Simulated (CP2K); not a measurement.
# Bridging oxygens in 75SiO₂–25Na₂O (mol %) glass

A 75SiO₂–25Na₂O (mol %) glass at 2.47 g/cm³. The cell comes from a melt at 4000 K, run with the pair potential of Pedone and co-workers (2006) and cooled to 300 K at 60 K/ps. After that cell and atoms were relaxed with PBE in CP2K, which took the density from 2.43 to 2.47 g/cm³.

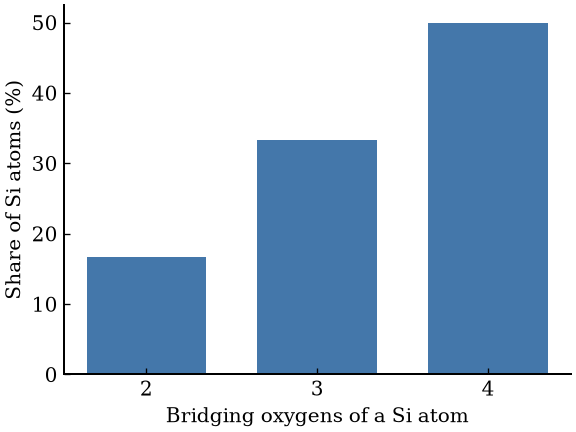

All 18 Si atoms have four oxygen neighbours. Bonds to Na aren't counted here. An oxygen bridges where it is bound to two or more Si atoms: 30 of the 42 oxygens do, 12 hang on one such atom. On average a Si atom has 3.33 bridging oxygens. The composition alone fixes this mean: with 42 oxygens for 18 fourfold Si atoms and no oxygen left over, it has to be 8 − 2 × 42/18 = 3.33. The spread about it is the melt's doing. Neighbouring units (each a Si atom with its oxygens) share one corner each, never an edge.

Unless a measurement is named, the values are calculated.

The run (CP2K, relaxation, PBE, Na2Si3O7, 72 atoms, k-mesh 1×1×1, basis DZVP-MOLOPT-SR-GTH) took 33 min on 8 MPI ranks of Intel Xeon at 2.70GHz, shared host.
